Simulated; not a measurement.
# Al2W: from a guess to a relaxed structure

Aim: relax a trial structure of Al2W and see where it ends.

Method: DFT PBE, scalar-relativistic, plane waves, PAW.

## 1. The starting structure

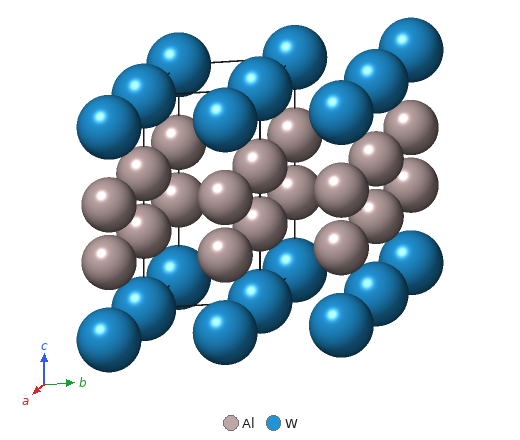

The starting structure, seen slightly off an axis (aluminium light grey, tungsten blue). 2×2×1 cells are drawn. Atoms on the faces are drawn again on the opposite ones.

Structure file:

```
Al W
1.0
     3.07465    0.00000    0.00000
    -1.53732    2.66272    0.00000
     0.00000    0.00000    5.70364
Al W
2 1
Cartesian
  0.0000 0.0000 3.6242
  0.0000 0.0000 2.0794
  0.0000 0.0000 0.0000
```

The cell is invented: random cell by space group and Wyckoff sites (P6/mmm, No. 191). The dimensions are guesses.

## 2. Probe: one point on a coarse mesh

Input file input.yaml:

```yaml
crystal:
  lattice:
    - [3.07464603, 0.0, 0.0]
    - [-1.53732302, 2.66272157, 0.0]
    - [0.0, 0.0, 5.70363752]
  atoms:
    - { symbol: Al, position: [0.0, 0.0, 0.63542717] }
    - { symbol: Al, position: [0.0, 0.0, 0.36457283] }
    - { symbol: W, position: [0.0, 0.0, 0.0] }
basis:
  ecutwfc: 420
kpoints:
  mp_grid: { grid: [6, 6, 4] }
hamiltonian:
  xc: pbe
scf:
  occupations: { method: gaussian, width: 0.1 }
  lower_state_search: "off"
output:
  forces: true
  stress: true
  eigenvalues: true
```

Started as:

```
$ dft run input.yaml --threads 1 --pin off --max-ram 2048MiB --backend cpu --events-out ev --progress --plain --runs-dir out
```

Output (excerpt; [...] marks lines left out):

```text
Warning: RAYON_NUM_THREADS=1 ignored (pool sized by the plan → 1); use --threads N
[...]
Pseudopotentials: kind: paw
Pseudopotential: Al, paw, valence charge 3, recommended cutoff 420 eV (normal), Al.paw
Pseudopotential: W, paw, valence charge 14, recommended cutoff 420 eV (normal), W.paw
Functional definition: PBE
[...]
Crystal: 3 atoms, lattice volume = 46.695 Å³
Basis set: ecut = 420 eV, 895 PW (Γ), exchange–correlation on 48×48×80 points (8 copies of the dense FFT grid, shifted against one another)
Bands: 14, of which v1, the nominal top of the filled ones, is band 10 counted from 1 (9 counted from 0)
Symmetry: 24 space group operations
Space group: P6/mmm (ITA 191), of the structure as read, at distance tolerance 3.6e-5 Å
k-points: 21 of 144
[...]
SCF iter   1: F=—  HF=-11443.882040 eV  |F-HF|=—  |Δ(HF+E_count)|=         —  Δρ=1.54e-2  dr2=7.63e-2  ethr=1.77e-3  ⟨swp⟩=5.7  Hψ=1846  notcnv=0
[...]
SCF iter   6: F=-11443.853735 eV  HF=-11443.853735 eV  |F-HF|=2.39e-8  |Δ(HF+E_count)|=   1.28e-7  Δρ=1.16e-5  dr2=5.77e-8  ethr=5.00e-10  ⟨swp⟩=7.1  Hψ=1566  notcnv=0
[...]
SCF converged after 6 iterations
Free energy (F): -11443.853735 eV
[...]
E sigma→0 (E₀):  -11443.847262 eV
Entropy (-TS):   -0.012945 eV (-4.315 meV/atom)
Fermi energy:    12.776343 eV
[...]
--- Forces (eV/Å), atoms counted from 1 ---
  atom   1  Al    -0.00000000     0.00000000    24.02410446
  atom   2  Al     0.00000000     0.00000000   -24.02410446
  atom   3  W      0.00000000     0.00000000     0.00000000
[...]
--- Stress (GPa, compression-positive) ---
      -25.575920      -0.000000       0.000000
       -0.000000     -25.575920       0.000000
        0.000000       0.000000     281.298735
  P = ⅓ Tr σ = 76.7156 GPa (767.156 kbar)
--- Band table (eV; the first three rows and the last of 21) ---
  k-point 0: bands = ["-60.4934", "-25.2367", "-24.5506", "-24.5506", "1.8061", "7.4250", "8.0854", "10.2188", "12.9065", "12.9065", "13.7626", "13.7626", "18.5883", "18.5883"]
[...]
```

Wall time 2.1 s (1 thread of Arm Neoverse N1, shared host); peak memory 0.35 GiB.

The probe gives pressure 76.7 GPa, largest force 24.02 eV/Å, gap on this mesh none (metal). A cheap, loose relaxation comes first.

## 3. Rough relaxation on the coarse mesh

input.yaml, as its differences from that of step 2:

```diff
@@ -22 +22,6 @@
   eigenvalues: true
+relax:
+  adjacent_minimum: "off"
+  f_tol: 0.04
+  max_steps: 70
+  cell: { stress_tol: 0.4 }
```

Started as:

```
$ dft run input.yaml --threads 1 --pin off --max-ram 2048MiB --backend cpu --events-out ev --progress --plain --runs-dir out
```

Output:

```text
Warning: RAYON_NUM_THREADS=1 ignored (pool sized by the plan → 1); use --threads N
Engine: dft, aarch64-unknown-linux-gnu
Pseudopotentials: kind: paw
Pseudopotential: Al, paw, valence charge 3, recommended cutoff 420 eV (normal), Al.paw
Pseudopotential: W, paw, valence charge 14, recommended cutoff 420 eV (normal), W.paw
Functional definition: PBE
  parameter kappa = 0.804
  parameter beta = 0.06672455060314922
  exchange = pbe_x(kappa = kappa, mu = beta*pi^2/3)
  correlation = pbe_c(beta = beta)
Crystal: 3 atoms, lattice volume = 46.695 Å³
Basis set: ecut = 420 eV, 895 PW (Γ), exchange–correlation on 48×48×80 points (8 copies of the dense FFT grid, shifted against one another)
Bands: 14, of which v1, the nominal top of the filled ones, is band 10 counted from 1 (9 counted from 0)
Symmetry: 24 space group operations
Space group: P6/mmm (ITA 191), of the structure as read, at distance tolerance 3.6e-5 Å
k-points: 21 of 144
Non-local potential: Al, projectors of the file, l = 0: 2, l = 1: 2, l = 2: 1
Non-local potential: W, projectors of the file, l = 0: 3, l = 1: 2, l = 2: 2, l = 3: 1
PAW form: soft (Blöchl's): semilocal exchange-correlation on the pseudo side does not see the compensation charge
PAW one-centre angular grid: Al, 110 points (default); XC on 64 Gauss nodes
PAW one-centre angular grid: W, 590 points (default); XC on 64 Gauss nodes
Initial density: superposition of atomic densities (neutral atoms: chi_scale 0, normalization atom), corrected by the library's trained network
Initial wavefunctions: pseudopotential atomic-orbital guess
Functional: x = pbe(κ = 0.804, μ = 0.2195149727645171), c = pbe(β = 0.06672455060314922)
SCF iter   1: F=—  HF=-11443.882040 eV  |F-HF|=—  |Δ(HF+E_count)|=         —  Δρ=1.54e-2  dr2=7.63e-2  ethr=1.77e-3  ⟨swp⟩=5.7  Hψ=1846  notcnv=0
preconditioner: auto → none  [insulator: Δε(μ)=0.098 eV  Ē_g=5.622 eV  σ=0.100 eV  W_gap=0.51  n_scr=10 (ndim 8)  ℏωp=18.8 eV  f_vac=0.000  D(μ)=2.57/eV (n_scr^D=22)  ε∞_Penn≈12.2]
SCF iter   2: F=—  HF=-11443.857623 eV  |F-HF|=—  |Δ(HF+E_count)|=   2.44e-2  Δρ=6.64e-3  dr2=1.27e-2  ethr=3.81e-4  ⟨swp⟩=2.0  Hψ=497  notcnv=0  defer=3
SCF iter   3: F=—  HF=-11443.853836 eV  |F-HF|=—  |Δ(HF+E_count)|=   3.79e-3  Δρ=1.06e-3  dr2=2.76e-4  ethr=6.33e-5  ⟨swp⟩=2.0  Hψ=387  notcnv=0  defer=3
SCF iter   4: F=—  HF=-11443.853805 eV  |F-HF|=—  |Δ(HF+E_count)|=   3.18e-5  Δρ=2.58e-4  dr2=2.89e-5  ethr=1.38e-6  ⟨swp⟩=2.4  Hψ=399  notcnv=0  defer=3
SCF iter   5: F=—  HF=-11443.853735 eV  |F-HF|=—  |Δ(HF+E_count)|=   6.99e-5  Δρ=4.99e-5  dr2=6.30e-7  ethr=1.44e-7  ⟨swp⟩=2.2  Hψ=361  notcnv=0  defer=3
SCF iter   6: F=-11443.853735 eV  HF=-11443.853735 eV  |F-HF|=2.39e-8  |Δ(HF+E_count)|=   1.28e-7  Δρ=1.16e-5  dr2=5.77e-8  ethr=5.00e-10  ⟨swp⟩=7.1  Hψ=1566  notcnv=0
SCF 1 converged in 6 iterations: F = -11443.853735 eV  dr2 = 5.77e-8
relax step   1: F+E_penalty+E_count = -11443.85373482 eV  Δ(F+E_penalty+E_count) = +0.000e0 eV  max|allowed force component| = 2.402e1 eV/Å  Δτ_max = 0.0000 Å  P = +76.716 GPa  Ω = 46.695 Å³  (6 SCF iters, dr2 threshold 1.00e-7 eV, accepted)
Crystal: 3 atoms, lattice volume = 48.231 Å³
Basis set: ecut = 420 eV, 943 PW (Γ), exchange–correlation on 48×48×80 points (8 copies of the dense FFT grid, shifted against one another)
Initial density: handed on by an earlier stage of this run
Initial wavefunctions: those handed on with the density
iter 1 solved again at ethr=6.14e-4 eV; its pass at ethr=3.10e-3 eV (dr2=1.23e-1 eV) is discarded
SCF iter   1: F=—  HF=-11449.590695 eV  |F-HF|=—  |Δ(HF+E_count)|=         —  Δρ=1.26e-2  dr2=1.26e-1  ethr=6.14e-4  ⟨swp⟩=1.0  Hψ=2023  notcnv=0
preconditioner: auto → none  [metal: Δε(μ)=0.031 eV  Ē_g=5.628 eV  σ=0.100 eV  W_gap=0.17  n_scr=4 (ndim 8)  ℏωp=18.5 eV  f_vac=0.000  D(μ)=3.03/eV (n_scr^D=36)]
SCF iter   2: F=—  HF=-11449.561393 eV  |F-HF|=—  |Δ(HF+E_count)|=   2.93e-2  Δρ=4.64e-3  dr2=5.92e-3  ethr=6.14e-4  ⟨swp⟩=2.0  Hψ=375  notcnv=0
SCF iter   3: F=—  HF=-11449.559282 eV  |F-HF|=—  |Δ(HF+E_count)|=   2.11e-3  Δρ=1.86e-3  dr2=8.41e-4  ethr=2.96e-5  ⟨swp⟩=1.6  Hψ=381  notcnv=0
SCF iter   4: F=—  HF=-11449.558939 eV  |F-HF|=—  |Δ(HF+E_count)|=   3.43e-4  Δρ=1.83e-4  dr2=1.89e-5  ethr=4.21e-6  ⟨swp⟩=2.1  Hψ=394  notcnv=0
SCF iter   5: F=—  HF=-11449.559225 eV  |F-HF|=—  |Δ(HF+E_count)|=   2.86e-4  Δρ=6.14e-5  dr2=4.58e-6  ethr=9.45e-8  ⟨swp⟩=2.4  Hψ=456  notcnv=0
SCF iter   6: F=-11449.559225 eV  HF=-11449.559225 eV  |F-HF|=1.57e-7  |Δ(HF+E_count)|=   4.82e-7  Δρ=1.94e-5  dr2=2.68e-7  ethr=1.50e-9  ⟨swp⟩=3.9  Hψ=1103  notcnv=0
SCF 2 converged in 6 iterations: F = -11449.559225 eV  dr2 = 2.68e-7
relax step   2: F+E_penalty+E_count = -11449.55922473 eV  Δ(F+E_penalty+E_count) = -5.705e0 eV  max|allowed force component| = 1.145e1 eV/Å  Δτ_max = 0.0613 Å  P = +52.390 GPa  Ω = 48.231 Å³  energy of the carried Pulay correction = -5.717e-4 eV  (6 SCF iters, dr2 threshold 3.00e-7 eV, accepted)
Crystal: 3 atoms, lattice volume = 49.591 Å³
Basis set: ecut = 420 eV, 945 PW (Γ), exchange–correlation on 48×48×80 points (8 copies of the dense FFT grid, shifted against one another)
iter 1 solved again at ethr=3.97e-4 eV; its pass at ethr=3.10e-3 eV (dr2=7.94e-2 eV) is discarded
SCF iter   1: F=—  HF=-11452.860422 eV  |F-HF|=—  |Δ(HF+E_count)|=         —  Δρ=9.87e-3  dr2=8.16e-2  ethr=3.97e-4  ⟨swp⟩=1.0  Hψ=2015  notcnv=0
preconditioner: auto → none  [metal: Δε(μ)=0.074 eV  Ē_g=5.589 eV  σ=0.100 eV  W_gap=0.39  n_scr=4 (ndim 8)  ℏωp=18.3 eV  f_vac=0.000  D(μ)=3.26/eV (n_scr^D=36)]
SCF iter   2: F=—  HF=-11452.838743 eV  |F-HF|=—  |Δ(HF+E_count)|=   2.17e-2  Δρ=3.02e-3  dr2=5.42e-3  ethr=3.97e-4  ⟨swp⟩=2.4  Hψ=391  notcnv=0
SCF iter   3: F=—  HF=-11452.837175 eV  |F-HF|=—  |Δ(HF+E_count)|=   1.57e-3  Δρ=1.36e-3  dr2=6.57e-4  ethr=2.71e-5  ⟨swp⟩=2.0  Hψ=387  notcnv=0
SCF iter   4: F=—  HF=-11452.836889 eV  |F-HF|=—  |Δ(HF+E_count)|=   2.86e-4  Δρ=3.30e-4  dr2=1.09e-4  ethr=3.29e-6  ⟨swp⟩=2.1  Hψ=390  notcnv=0
SCF iter   5: F=—  HF=-11452.837088 eV  |F-HF|=—  |Δ(HF+E_count)|=   1.99e-4  Δρ=5.93e-5  dr2=2.02e-6  ethr=5.46e-7  ⟨swp⟩=2.0  Hψ=357  notcnv=0
SCF iter   6: F=-11452.837088 eV  HF=-11452.837089 eV  |F-HF|=5.43e-8  |Δ(HF+E_count)|=   2.07e-7  Δρ=1.25e-5  dr2=1.05e-7  ethr=1.50e-9  ⟨swp⟩=6.0  Hψ=1383  notcnv=0
SCF 3 converged in 6 iterations: F = -11452.837088 eV  dr2 = 1.05e-7
relax step   3: F+E_penalty+E_count = -11452.83708845 eV  Δ(F+E_penalty+E_count) = -3.278e0 eV  max|allowed force component| = 4.511e0 eV/Å  Δτ_max = 0.0439 Å  P = +33.742 GPa  Ω = 49.591 Å³  energy of the carried Pulay correction = -1.063e-3 eV  (6 SCF iters, dr2 threshold 3.00e-7 eV, accepted)
[... from here on, the SCF cycles and remarks between the steps are left out ...]
relax step   4: F+E_penalty+E_count = -11454.78087636 eV  Δ(F+E_penalty+E_count) = -1.944e0 eV  max|allowed force component| = 1.702e0 eV/Å  Δτ_max = 0.0216 Å  P = +21.408 GPa  Ω = 50.520 Å³  energy of the carried Pulay correction = -1.390e-3 eV  (6 SCF iters, dr2 threshold 3.00e-7 eV, accepted)
relax step   5: F+E_penalty+E_count = -11456.06452550 eV  Δ(F+E_penalty+E_count) = -1.284e0 eV  max|allowed force component| = 8.911e-1 eV/Å  Δτ_max = 0.0104 Å  P = +13.234 GPa  Ω = 50.943 Å³  energy of the carried Pulay correction = -1.537e-3 eV  (6 SCF iters, dr2 threshold 3.00e-7 eV, accepted)
relax step   6: F+E_penalty+E_count = -11456.84653785 eV  Δ(F+E_penalty+E_count) = -7.820e-1 eV  max|allowed force component| = 5.004e-1 eV/Å  Δτ_max = 0.0109 Å  P = +8.039 GPa  Ω = 51.111 Å³  energy of the carried Pulay correction = -1.595e-3 eV  (6 SCF iters, dr2 threshold 3.00e-7 eV, accepted)
relax step   7: F+E_penalty+E_count = -11457.32557868 eV  Δ(F+E_penalty+E_count) = -4.790e-1 eV  max|allowed force component| = 3.164e-1 eV/Å  Δτ_max = 0.0123 Å  P = +4.917 GPa  Ω = 51.128 Å³  energy of the carried Pulay correction = -1.601e-3 eV  (6 SCF iters, dr2 threshold 3.00e-7 eV, accepted)
relax step   8: F+E_penalty+E_count = -11457.56599405 eV  Δ(F+E_penalty+E_count) = -2.404e-1 eV  max|allowed force component| = 1.982e-1 eV/Å  Δτ_max = 0.0175 Å  P = +4.142 GPa  Ω = 50.715 Å³  energy of the carried Pulay correction = -1.458e-3 eV  (7 SCF iters, dr2 threshold 3.00e-7 eV, accepted)
relax step   9: F+E_penalty+E_count = -11457.60162587 eV  Δ(F+E_penalty+E_count) = -3.563e-2 eV  max|allowed force component| = 1.461e-1 eV/Å  Δτ_max = 0.0099 Å  P = +0.413 GPa  Ω = 51.854 Å³  energy of the carried Pulay correction = -1.850e-3 eV  (6 SCF iters, dr2 threshold 3.00e-7 eV, accepted)
relax step  10: F+E_penalty+E_count = -11457.60331279 eV  Δ(F+E_penalty+E_count) = -1.687e-3 eV  max|allowed force component| = 7.985e-2 eV/Å  Δτ_max = 0.0051 Å  P = -0.094 GPa  Ω = 52.066 Å³  energy of the carried Pulay correction = -1.921e-3 eV  (6 SCF iters, dr2 threshold 3.00e-7 eV, accepted)
relax step  11: F+E_penalty+E_count = -11457.60391158 eV  Δ(F+E_penalty+E_count) = -5.988e-4 eV  max|allowed force component| = 3.565e-3 eV/Å  Δτ_max = 0.0054 Å  P = -0.015 GPa  Ω = 52.079 Å³  energy of the carried Pulay correction = -1.926e-3 eV  (6 SCF iters, dr2 threshold 3.00e-7 eV, accepted)
relax step  12: F+E_penalty+E_count = -11457.80587589 eV  Δ(F+E_penalty+E_count) = -2.020e-1 eV  max|allowed force component| = 2.522e-2 eV/Å  Δτ_max = 0.0000 Å  P = +3.401 GPa  Ω = 52.079 Å³  stress off target by 9.72e0 GPa  SCF on the basis re-selected at this cell (its energy is not comparable with the rows above)  (7 SCF iters)
relax step  13: F+E_penalty+E_count = -11457.87104490 eV  Δ(F+E_penalty+E_count) = -6.517e-2 eV  max|allowed force component| = 1.798e-2 eV/Å  Δτ_max = 0.0228 Å  P = +0.815 GPa  Ω = 53.512 Å³  energy of the carried Pulay correction = -4.978e-4 eV  (6 SCF iters, dr2 threshold 3.00e-7 eV, accepted)
relax step  14: F+E_penalty+E_count = -11457.89400464 eV  Δ(F+E_penalty+E_count) = -2.296e-2 eV  max|allowed force component| = 1.247e-3 eV/Å  Δτ_max = 0.0307 Å  P = -0.849 GPa  Ω = 54.876 Å³  energy of the carried Pulay correction = -1.031e-3 eV  (8 SCF iters, dr2 threshold 3.00e-7 eV, accepted)
relax step  15: F+E_penalty+E_count = -11457.89571663 eV  Δ(F+E_penalty+E_count) = -1.712e-3 eV  max|allowed force component| = 1.035e-2 eV/Å  Δτ_max = 0.0014 Å  P = +0.039 GPa  Ω = 54.450 Å³  energy of the carried Pulay correction = -8.257e-4 eV  (6 SCF iters, dr2 threshold 3.00e-7 eV, accepted)
Basis set: ecut = 420 eV, 1065 PW (Γ), exchange–correlation on 40×40×120 points (8 copies of the dense FFT grid, shifted against one another)
iter 1 solved again at ethr=4.20e-8 eV; its pass at ethr=3.10e-3 eV (dr2=8.41e-6 eV) is discarded
SCF iter   1: F=—  HF=-11457.897054 eV  |F-HF|=—  |Δ(HF+E_count)|=         —  Δρ=1.68e-4  dr2=1.17e-6  ethr=4.20e-8  ⟨swp⟩=3.0  Hψ=2497  notcnv=0
preconditioner: auto → none  [metal: Δε(μ)=0.036 eV  Ē_g=5.386 eV  σ=0.100 eV  W_gap=0.20  n_scr=6 (ndim 8)  ℏωp=17.4 eV  f_vac=0.000  D(μ)=3.08/eV (n_scr^D=38)]
SCF iter   2: F=—  HF=-11457.897097 eV  |F-HF|=—  |Δ(HF+E_count)|=   4.35e-5  Δρ=8.38e-5  dr2=3.18e-7  ethr=5.83e-9  ⟨swp⟩=2.2  Hψ=378  notcnv=0
SCF iter   3: F=—  HF=-11457.897103 eV  |F-HF|=—  |Δ(HF+E_count)|=   6.21e-6  Δρ=2.74e-5  dr2=1.78e-7  ethr=1.59e-9  ⟨swp⟩=2.4  Hψ=422  notcnv=0
SCF iter   4: F=—  HF=-11457.897104 eV  |F-HF|=—  |Δ(HF+E_count)|=   7.23e-7  Δρ=4.01e-6  dr2=7.08e-8  ethr=8.88e-10  ⟨swp⟩=2.1  Hψ=368  notcnv=0
SCF iter   5: F=—  HF=-11457.897104 eV  |F-HF|=—  |Δ(HF+E_count)|=   4.80e-9  Δρ=1.25e-6  dr2=4.10e-9  ethr=3.54e-10  ⟨swp⟩=1.3  Hψ=315  notcnv=0
SCF iter   6: F=-11457.897104 eV  HF=-11457.897104 eV  |F-HF|=2.18e-11  |Δ(HF+E_count)|=  1.11e-10  Δρ=2.51e-7  dr2=5.81e-11  ethr=9.60e-12  ⟨swp⟩=4.0  Hψ=869  notcnv=0
SCF 16 converged in 6 iterations: F = -11457.897104 eV  dr2 = 5.81e-11
relax step  16: F+E_penalty+E_count = -11457.89710401 eV  Δ(F+E_penalty+E_count) = -1.387e-3 eV  max|allowed force component| = 1.139e-2 eV/Å  Δτ_max = 0.0000 Å  P = +0.046 GPa  Ω = 54.450 Å³  stress off target by 8.52e-2 GPa  SCF on the basis re-selected at this cell (its energy is not comparable with the rows above)  (6 SCF iters)
basis re-selected at this cell: Δ(F+E_penalty+E_count) = -1.387e-3 eV, ΔP = +0.007 GPa vs the last step (what re-selecting the basis moved, of the pressure what is left beyond the Pulay correction that the steps carried, after the strain that the cell walked since its last selection, with what the two solves' SCF thresholds leave and, on support functions, any second-order correction that the steps lacked; it is no measure of the basis error at this ecutwfc). The dense FFT grid was sized anew with the basis: this SCF ran on 20×20×60 points, the steps before it on 20×20×54, so part of this shift can come from that change (see relax.cell in the input reference). This SCF's stress stands 8.52e-2 GPa from its target on what of the cell is left free (relax.cell.stress_tol is 4.00e-1 GPa) and its largest allowed force component is 1.14e-2 eV/Å (relax.f_tol is 4.00e-2 eV/Å): within both
SCF converged after 6 iterations
Free energy (F): -11457.897104 eV
Harris-Foulkes:  -11457.897104 eV  (|F-HF|=2.18e-11)
Internal energy: -11457.881713 eV  (E = F + TS)
E sigma→0 (E₀):  -11457.889408 eV
Entropy (-TS):   -0.015391 eV (-5.130 meV/atom)
Fermi energy:    10.710783 eV
--- Per-component energies (eV) ---
  E_band       = -198.851390
  E_kinetic    = 492.246476
  E_local      = -2256.768114  (includes V_loc(G=0)·N_el)
  E_nonlocal   = 23.921049
  E_hartree    = 984.027434
  E_xc         = -344.112975
  E_vxc        = -293.681177  (∫ρ·V_xc dr)
  E_paw        = -9497.540096  (= ΣΔE_a)
  E_vpaw       = -132.624161  (= ΣTr[D̂ρ^β])
  E_aug_tail   = -0.000066  (compensation charges beyond the density's cutoff)
  E_ewald      = -859.655420
  E_smearing   = -0.015391  (= −TS)
  E_closure    = -0.000000  (closes the sum)
  Σ components = -11457.897104   (vs F -11457.897104, Δ=0.00e0)
--- Forces (eV/Å), atoms counted from 1 ---
  atom   1  Al     0.00000000     0.00000000    -0.01138916
  atom   2  Al     0.00000000    -0.00000000     0.01138916
  atom   3  W      0.00000000     0.00000000     0.00000000
  max |Σ_I F_I| component: 0.00e0 eV/Å
--- Stress (GPa, compression-positive) ---
        0.026332       0.000000       0.000000
        0.000000       0.026332      -0.000000
        0.000000      -0.000000       0.085200
  P = ⅓ Tr σ = 0.0460 GPa (0.460 kbar)
--- Band table (eV; the first three rows and the last of 21) ---
  k-point 0: bands = ["-62.9067", "-27.2642", "-26.5067", "-26.5067", "0.9302", "2.6717", "3.8641", "6.8093", "10.3492", "10.6468", "10.6468", "13.1289", "14.0897", "14.0897"]
  k-point 1: bands = ["-62.9067", "-27.2642", "-26.5067", "-26.5067", "1.0684", "2.1870", "4.3748", "6.8940", "9.4972", "10.6468", "10.6468", "14.0897", "14.0897", "14.2390"]
  k-point 2: bands = ["-62.9067", "-27.2642", "-26.5067", "-26.5067", "1.3557", "1.6820", "4.7747", "7.0563", "8.7561", "10.6468", "10.6468", "14.0897", "14.0897", "15.4688"]
  k-point 20: bands = ["-62.7755", "-27.3865", "-27.3865", "-27.0512", "8.3177", "8.3177", "9.0972", "9.0972", "9.1134", "10.3439", "10.7437", "10.7437", "11.2699", "11.2699"]
--- Relaxed structure (14 steps of the walk, 14 accepted, 2 SCFs on fresh bases) ---
  F+E_penalty+E_count = -11457.89710401 eV   max|allowed force component| = 1.139e-2 eV/Å   (the final SCF, on the basis selected at the relaxed cell)
  cell:  # Å, volume = 54.4497 Å³
    - [2.743700783470874, 2.576030559593163e-9, 0.0]
    - [-1.371850393966345, 2.376114577581029, 0.0]
    - [0.0, 0.0, 8.352016522798746]
  atoms:
    - { symbol: Al, position: [3.7068583816628866e-36, 5.61934159776579e-36, 0.6798059595782201] }
    - { symbol: Al, position: [-6.427852427463944e-36, 3.782853499177459e-36, 0.3201940404217802] }
    - { symbol: W, position: [2.7209940458010564e-36, -9.40219509694325e-36, 0.0] }
```

Wall time 35 s (1 thread of Arm Neoverse N1, shared host); peak memory 0.38 GiB.

Relaxation path:

| step | energy from step 1 (eV/cell) | largest force component (eV/Å) | pressure (GPa) | volume (Å³) |
| --- | --- | --- | --- | --- |
| 1 | 0.0000 | 24.0241 | 76.72 | 46.70 |
| 2 | -5.7055 | 11.4474 | 52.39 | 48.23 |
| 3 | -8.9834 | 4.5113 | 33.74 | 49.59 |
| 4 | -10.9271 | 1.7020 | 21.41 | 50.52 |
| 5 | -12.2108 | 0.8911 | 13.23 | 50.94 |
| 6 | -12.9928 | 0.5004 | 8.04 | 51.11 |
| 7 | -13.4718 | 0.3164 | 4.92 | 51.13 |
| 8 | -13.7123 | 0.1982 | 4.14 | 50.71 |
| 9 | -13.7479 | 0.1461 | 0.41 | 51.85 |
| 10 | -13.7496 | 0.0798 | -0.09 | 52.07 |
| 11 | -13.7502 | 0.0036 | -0.02 | 52.08 |
| 12 | -13.9521 | 0.0252 | 3.40 | 52.08 |
| 13 | -14.0173 | 0.0180 | 0.81 | 53.51 |
| 14 | -14.0403 | 0.0012 | -0.85 | 54.88 |
| 15 | -14.0420 | 0.0104 | 0.04 | 54.45 |
| 16 | -14.0434 | 0.0114 | 0.05 | 54.45 |

Step 1 is the start. Steps 12, 16 each repeat the geometry before them on a plane-wave basis chosen anew, so the energy can jump there without any move.

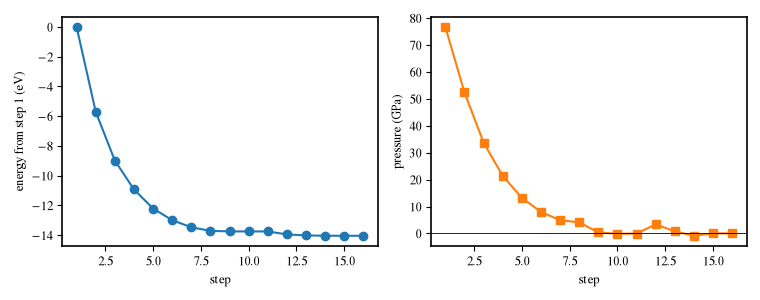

Energy and pressure along the relaxation.

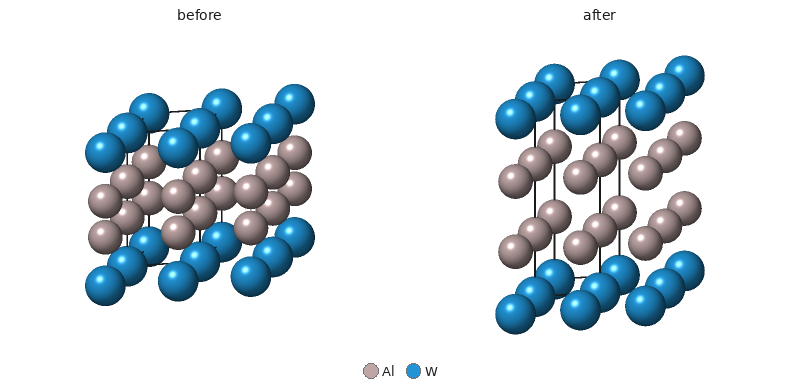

The structure before (left) and after (right) the relaxation, drawn at the same scale.

|  | before | after | change |
| --- | --- | --- | --- |
| a (Å) | 3.075 | 2.744 | -10.8 % |
| b (Å) | 3.075 | 2.744 | -10.8 % |
| c (Å) | 5.704 | 8.352 | +46.4 % |
| volume (Å³/atom) | 15.57 | 18.15 | +16.6 % |
| shortest distance (Å) | 1.545 | 2.674 | +73.1 % |
| space group (0.01 Å) | P6/mmm | P6/mmm | same |

The run keeps the 24 symmetry operations of the start, so it could not have lowered the symmetry.

[end of part 1 of 2]
